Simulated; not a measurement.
## Relaxing random alloy of the polar orthorhombic (Pca2_1) HfO2 with Si on Hf sites line, x = 0.1562 (96 atoms)

How does random alloy of the polar orthorhombic (Pca2_1) HfO2 with Si on Hf sites line, x = 0.1562 (96 atoms) relax, and what do bonds, charges and levels look like afterwards?

Program: an electronic-structure code. Level of theory: Kohn-Sham DFT, PBE, PAW (set soft_2), plane waves. Results are calculated unless marked as measured.

### 1. Starting point

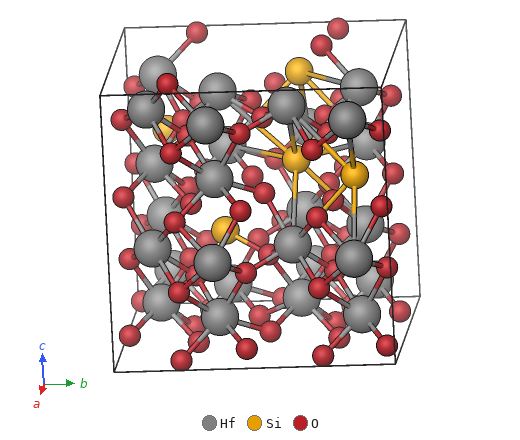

The starting structure, seen slightly off an axis (hafnium grey, silicon orange, oxygen red). Bonds to atoms that aren't drawn are left out. Some periodic images of atoms are drawn too.

The cell holds 96 atoms: 27 Hf, 5 Si and 64 O. Its edges and angles: a = 10.425 Å, b = 9.990 Å, c = 10.049 Å, α = 90.0°, β = 90.0°, γ = 90.0°. It derives from HfO2 (polar orthorhombic (Pca2_1) HfO2 with Si on Hf sites) and SiO2, repeated 2×2×2. Polar orthorhombic (Pca2_1) HfO2 with Si on Hf sites: 96 atoms, 5 of 32 Hf sites given to Si at random, cell and internal coordinates interpolated linearly between the end members (Vegard's rule); not relaxed, displaced by a Gaussian of 0.02 Å. Lattice constants are starting values near those of PBE.

Before any run, some limits are plain. The host structure and its lattice constant were typed by rule, without a check against the phase diagram. No spin–orbit coupling is included, so levels derived from the heavy atoms are approximate.

### 2. Single point at the start

A single point comes first, to see the forces before anything moves.

Input file input.yaml:

```yaml
crystal:
  lattice:
    - [10.4249, 0.0, 0.0]
    - [0.0, 9.98971, 0.0]
    - [0.0, 0.0, 10.04905]
  atoms:
    - { symbol: Hf, position: [0.01862, 0.13128, 0.12895] }
    - { symbol: Si, position: [0.48244, 0.36923, 0.37542] }
    - { symbol: Hf, position: [0.26885, 0.36598, 0.13063] }
    - { symbol: Hf, position: [0.23402, 0.13543, 0.3759] }
    - { symbol: O, position: [0.17938, 0.03023, 0.05526] }
    - { symbol: O, position: [0.31789, 0.46865, 0.30125] }
    - { symbol: O, position: [0.43008, 0.47017, 0.05081] }
    - { symbol: O, position: [0.0722, 0.03281, 0.304] }
    - { symbol: O, position: [0.36523, 0.23063, 0.00426] }
    - { symbol: O, position: [0.1347, 0.26746, 0.25556] }
    - { symbol: O, position: [0.11217, 0.26721, 0.00313] }
    - { symbol: O, position: [0.38488, 0.23066, 0.25447] }
    - { symbol: Si, position: [0.01336, 0.13297, 0.6333] }
    - { symbol: Hf, position: [0.48592, 0.36712, 0.87823] }
    - { symbol: Hf, position: [0.26407, 0.37089, 0.6301] }
    - { symbol: Hf, position: [0.23328, 0.13288, 0.88418] }
    - { symbol: O, position: [0.18023, 0.03224, 0.5536] }
    - { symbol: O, position: [0.31932, 0.46671, 0.8023] }
    - { symbol: O, position: [0.4296, 0.47017, 0.55467] }
    - { symbol: O, position: [0.07179, 0.03157, 0.80476] }
    - { symbol: O, position: [0.36205, 0.23451, 0.50552] }
    - { symbol: O, position: [0.13593, 0.26898, 0.75435] }
    - { symbol: O, position: [0.11567, 0.27104, 0.50885] }
    - { symbol: O, position: [0.38382, 0.22911, 0.7535] }
    - { symbol: Hf, position: [0.01581, 0.63425, 0.13063] }
    - { symbol: Hf, position: [0.48062, 0.86689, 0.38165] }
    - { symbol: Hf, position: [0.26594, 0.86903, 0.12956] }
    - { symbol: Hf, position: [0.23411, 0.63287, 0.38082] }
    - { symbol: O, position: [0.18038, 0.53124, 0.05167] }
    - { symbol: O, position: [0.32072, 0.96924, 0.30525] }
    - { symbol: O, position: [0.4323, 0.96937, 0.05225] }
    - { symbol: O, position: [0.06877, 0.53185, 0.30315] }
    - { symbol: O, position: [0.36284, 0.73209, 0.00327] }
    - { symbol: O, position: [0.13784, 0.7671, 0.25694] }
    - { symbol: O, position: [0.11427, 0.76919, 0.00232] }
    - { symbol: O, position: [0.38682, 0.73348, 0.2526] }
    - { symbol: Hf, position: [0.01499, 0.63257, 0.62727] }
    - { symbol: Hf, position: [0.4851, 0.86919, 0.87829] }
    - { symbol: Hf, position: [0.26617, 0.86487, 0.62992] }
    - { symbol: Si, position: [0.2314, 0.63475, 0.88081] }
    - { symbol: O, position: [0.17995, 0.52945, 0.55554] }
    - { symbol: O, position: [0.32377, 0.96528, 0.80546] }
    - { symbol: O, position: [0.43312, 0.96968, 0.55061] }
    - { symbol: O, position: [0.07166, 0.53064, 0.8018] }
    - { symbol: O, position: [0.36114, 0.7331, 0.50608] }
    - { symbol: O, position: [0.1353, 0.76904, 0.75222] }
    - { symbol: O, position: [0.11504, 0.76809, 0.50413] }
    - { symbol: O, position: [0.3863, 0.73374, 0.75599] }
    - { symbol: Hf, position: [0.51652, 0.13278, 0.13015] }
    - { symbol: Hf, position: [0.98569, 0.36797, 0.38136] }
    - { symbol: Hf, position: [0.76491, 0.36263, 0.13207] }
    - { symbol: Hf, position: [0.7387, 0.13338, 0.3798] }
    - { symbol: O, position: [0.67974, 0.03076, 0.05303] }
    - { symbol: O, position: [0.81785, 0.46796, 0.30102] }
    - { symbol: O, position: [0.93048, 0.46841, 0.05399] }
    - { symbol: O, position: [0.56966, 0.03297, 0.30342] }
    - { symbol: O, position: [0.8677, 0.2282, 0.00321] }
    - { symbol: O, position: [0.63823, 0.27306, 0.25401] }
    - { symbol: O, position: [0.61358, 0.26755, 0.00715] }
    - { symbol: O, position: [0.88595, 0.23336, 0.25386] }
    - { symbol: Hf, position: [0.51306, 0.13313, 0.631] }
    - { symbol: Hf, position: [0.98698, 0.36728, 0.87877] }
    - { symbol: Hf, position: [0.76658, 0.36798, 0.63056] }
    - { symbol: Hf, position: [0.73436, 0.13482, 0.88074] }
    - { symbol: O, position: [0.68365, 0.03322, 0.55431] }
    - { symbol: O, position: [0.81688, 0.47021, 0.80384] }
    - { symbol: O, position: [0.93156, 0.47109, 0.5522] }
    - { symbol: O, position: [0.57158, 0.02987, 0.80689] }
    - { symbol: O, position: [0.86094, 0.22847, 0.50121] }
    - { symbol: O, position: [0.63479, 0.26576, 0.75839] }
    - { symbol: O, position: [0.61287, 0.26531, 0.50672] }
    - { symbol: O, position: [0.88537, 0.22952, 0.75624] }
    - { symbol: Hf, position: [0.5167, 0.63163, 0.1328] }
    - { symbol: Hf, position: [0.98475, 0.87074, 0.381] }
    - { symbol: Hf, position: [0.76849, 0.86772, 0.12757] }
    - { symbol: Hf, position: [0.7392, 0.63141, 0.3796] }
    - { symbol: O, position: [0.67866, 0.53059, 0.05348] }
    - { symbol: O, position: [0.82039, 0.97032, 0.30657] }
    [... 12 atom lines left out ...]
    - { symbol: O, position: [0.9316, 0.97209, 0.55451] }
    - { symbol: O, position: [0.5717, 0.52924, 0.80127] }
    - { symbol: O, position: [0.86074, 0.73447, 0.50399] }
    - { symbol: O, position: [0.63919, 0.76643, 0.75363] }
    - { symbol: O, position: [0.61368, 0.76984, 0.50462] }
    - { symbol: O, position: [0.88691, 0.73203, 0.75485] }
kpoints:
  mp_grid: { grid: [2, 2, 2] }
hamiltonian:
  xc: pbe
scf:
  occupations: { method: fermi_dirac, width: 0.025 }
output:
  forces: true
```

On the command line:

```console
$ dft run input.yaml --threads 6 --pin off --max-ram 76800MiB --backend cuda --events-out ev --progress --plain --runs-dir out
```

Numbers of over 12 decimals in the logs are rounded to 6 here.

The log of the run:

```text
Engine: dft, x86_64-unknown-linux-gnu
Pseudopotentials: kind: paw
Pseudopotential: Hf, paw, valence charge 26, recommended cutoff 420 eV (normal), Hf.paw
Pseudopotential: Si, paw, valence charge 4, recommended cutoff 420 eV (normal), Si.paw
Pseudopotential: O, paw, valence charge 6, recommended cutoff 420 eV (normal), O.paw
Functional definition: PBE
  parameter kappa = 0.804
  parameter beta = 0.066725
  exchange = pbe_x(kappa = kappa, mu = beta*pi^2/3)
  correlation = pbe_c(beta = beta)
concurrent solve slots: 4 of 6 are kept, ahead of what memory takes: no pass of the eigensolver takes more rounds on 4
device memory: the entry about to start is reckoned to put 17.3 GiB on a device that reports 56.9 GiB free
GPU FFT provider: cuFFT
GPU libraries: cuBLAS 13.8.2, cuFFT 12.4.0, cuSOLVER 12.3.4
Crystal: 96 atoms, lattice volume = 1046.525 Å³
Basis set: ecut = 420 eV, 20467 PW (Γ), exchange–correlation on 144×144×144 points (8 copies of the dense FFT grid, shifted against one another)
Bands: 649, of which v1, the nominal top of the filled ones, is band 553 counted from 1 (552 counted from 0)
Symmetry: 1 space group operations
Space group: P1 (ITA 1), of the structure as read, at distance tolerance 1.0e-4 Å
k-points: 8
Non-local potential: Hf, projectors of the file, l = 0: 3, l = 1: 2, l = 2: 2, l = 3: 3
Non-local potential: Si, projectors of the file, l = 0: 2, l = 1: 2, l = 2: 2
Non-local potential: O, projectors of the file, l = 0: 2, l = 1: 2, l = 2: 1
PAW form: soft (Blöchl's): semilocal exchange-correlation on the pseudo side does not see the compensation charge
PAW one-centre angular grid: Hf, 590 points (default); XC on 64 Gauss nodes
PAW one-centre angular grid: Si, 110 points (default); XC on 64 Gauss nodes
PAW one-centre angular grid: O, 110 points (default); XC on 64 Gauss nodes
Initial density: superposition of atomic densities (neutral atoms: chi_scale 0, normalization atom), corrected by the library's trained network
Initial wavefunctions: pseudopotential atomic-orbital guess
GPU buffer pool allocated for 373248 grid points (all kernels)
GPU transforms: local potential and band sums: pruned to the plane-wave sphere, on 72×72×72
Functional: x = pbe(κ = 0.804, μ = 0.219515), c = pbe(β = 0.066725)
SCF iter   1: F=—  HF=-464109.194230 eV  |F-HF|=—  |Δ(HF+E_count)|=         —  Δρ=5.10e-3  dr2=4.33e-1  ethr=1.77e-3  ⟨swp⟩=6.0  Hψ=15796  notcnv=0  defer=654
preconditioner: auto → Resta (q_TF=auto, 2.754 Å⁻¹)  ε∞=5.6  [insulator: Δε(μ)=2.395 eV  Ē_g=17.270 eV  σ=0.025 eV  W_gap=1.00  n_scr=372 (ndim 8)  ℏωp=37.2 eV  f_vac=0.035  D(μ)=0.00/eV (n_scr^D=0)  ε∞_Penn≈5.6]
SCF iter   2: F=—  HF=-464109.127607 eV  |F-HF|=—  |Δ(HF+E_count)|=   6.66e-2  Δρ=2.58e-3  dr2=8.99e-2  ethr=3.91e-5  ⟨swp⟩=2.0  Hψ=7552  notcnv=0  defer=728
SCF iter   3: F=—  HF=-464109.119543 eV  |F-HF|=—  |Δ(HF+E_count)|=   8.06e-3  Δρ=1.09e-3  dr2=2.08e-2  ethr=8.13e-6  ⟨swp⟩=2.0  Hψ=7560  notcnv=0  defer=664
automatic band count: iteration 3 solves 641 bands in place of 649: the levels show a gap, and the empty bands left out lie too high to hold charge; the band table lists the bands solved (type scf.n_extra_bands for more)
SCF iter   4: F=—  HF=-464109.120589 eV  |F-HF|=—  |Δ(HF+E_count)|=   1.05e-3  Δρ=3.45e-4  dr2=1.38e-3  ethr=1.88e-6  ⟨swp⟩=2.0  Hψ=7649  notcnv=0  defer=664
SCF iter   5: F=—  HF=-464109.110355 eV  |F-HF|=—  |Δ(HF+E_count)|=   1.02e-2  Δρ=2.63e-4  dr2=6.15e-4  ethr=1.24e-7  ⟨swp⟩=2.0  Hψ=8712  notcnv=0  defer=664
SCF iter   6: F=—  HF=-464109.110245 eV  |F-HF|=—  |Δ(HF+E_count)|=   1.10e-4  Δρ=5.56e-5  dr2=2.74e-5  ethr=5.56e-8  ⟨swp⟩=2.0  Hψ=8013  notcnv=0  defer=664
SCF iter   7: F=—  HF=-464109.117959 eV  |F-HF|=—  |Δ(HF+E_count)|=   7.71e-3  Δρ=3.18e-5  dr2=8.93e-6  ethr=2.48e-9  ⟨swp⟩=2.1  Hψ=8889  notcnv=0  defer=664
SCF iter   8: F=—  HF=-464109.117959 eV  |F-HF|=—  |Δ(HF+E_count)|=   1.77e-7  Δρ=1.07e-5  dr2=1.11e-6  ethr=8.08e-10  ⟨swp⟩=2.0  Hψ=8838  notcnv=0  defer=664
SCF iter   9: F=—  HF=-464109.117959 eV  |F-HF|=—  |Δ(HF+E_count)|=   3.89e-7  Δρ=4.22e-6  dr2=1.92e-7  ethr=1.00e-10  ⟨swp⟩=2.0  Hψ=8299  notcnv=0  defer=664
SCF iter  10: F=-464109.117959 eV  HF=-464109.117959 eV  |F-HF|=5.25e-8  |Δ(HF+E_count)|=   3.74e-8  Δρ=2.95e-6  dr2=7.56e-8  ethr=9.04e-12  ⟨swp⟩=4.2  Hψ=17861  notcnv=0
SCF 1 converged in 10 iterations: F = -464109.117959 eV  dr2 = 7.56e-8
  greatest PAW one-centre occupation: 0.999 electrons in one spin orbital (limit 2), on the Hf atom at site 87 (counted from 0), in its partial waves of l = 0
SCF converged after 10 iterations
Free energy (F): -464109.117959 eV
Harris-Foulkes:  -464109.117959 eV  (|F-HF|=5.25e-8)
Internal energy: -464109.117959 eV  (E = F + TS)
E sigma→0 (E₀):  -464109.117959 eV
Fermi energy:    15.119002 eV
--- Per-component energies (eV) ---
  E_band       = 383.282290
  E_kinetic    = 22845.260597
  E_local      = -178259.276233  (includes V_loc(G=0)·N_el)
  E_nonlocal   = -30376.587921
  E_hartree    = 81746.433560
  E_xc         = -13111.710823
  E_vxc        = -13467.390460  (∫ρ·V_xc dr)
  E_paw        = -199727.319205  (= ΣΔE_a)
  E_vpaw       = 36148.258781  (= ΣTr[D̂ρ^β])
  E_aug_tail   = 0.158391  (compensation charges beyond the density's cutoff)
  E_ewald      = -147226.076326
  E_smearing   = -0.000000  (= −TS)
  E_closure    = 0.000000  (closes the sum)
  Σ components = -464109.117959   (vs F -464109.117959, Δ=0.00e0)
--- Forces (eV/Å), atoms counted from 1 ---
  atom   1  Hf    -1.06651711     0.64511907     0.03423977
  atom   2  Si    -0.00159666     1.17997686     0.90773148
  atom   3  Hf    -0.08068576     0.74475289    -1.09934815
  atom   4  Hf     0.20788910    -0.16589053     1.44290633
  atom   5  O     -0.05454224     0.40764864    -0.03440021
  atom   6  O      1.74453539    -1.13428526     0.94876424
  atom   7  O     -0.10880680    -0.50736897     0.31541046
  atom   8  O     -0.36449531    -0.22727078    -0.19343777
  atom   9  O     -0.08823537    -0.00792225     0.41311134
  atom  10  O      0.00665694     0.41840016    -0.32987289
  atom  11  O      0.70171952    -0.12304387     0.52836059
  atom  12  O      1.08146804     1.51420742     1.20860903
  atom  13  Si     0.93735096    -1.11639680     0.70406206
  atom  14  Hf    -0.35981439     0.21304882     0.00779920
[...]
atom  95  O     -0.52131741    -1.00289677     1.86880391
  atom  96  O     -0.78977154     0.67569582    -0.74260899
  max |Σ_I F_I| component: 1.45e-4 eV/Å
```

The job ended after 6.4 s (1 × NVIDIA H100 80GB HBM3 with 6 threads of AMD EPYC 7R13 (Zen 3), shared host; peak memory 1.4 GiB).

That memory is the host's; the program planned up to 17.3 GiB on the GPU.

Read from the output:

```
free energy            : -464109.1180 eV
free energy per atom   : -4834.4700 eV/atom
SCF cycles             : 10
r.m.s. force component : 0.8904 eV/Å
longest force          : 3.359 eV/Å
Fermi energy           : 15.12 eV
```

The r.m.s. force component of 0.89 eV/Å sets the starting point.

Length of the force by element:

```
element  coordination  atoms  mean length of the force (eV/Å)  spread  least  most
     Hf           all     27                             1.06   0.479  0.213  1.91
      O           all     64                             1.39   0.929  0.204  3.36
     Si           all      5                             1.58   0.138   1.37  1.77
```

(Continued in part 2 of 4.)

[Logs are printed without paths, hosts, clocks, repeated set-up lines and the standing remarks that a program may print on its own settings, such as how far it seeks lower states.]

[Hosts, paths, dates, database ids (printed as entryN), source tags and the programs' standing remarks are cut or masked in the printed files.]
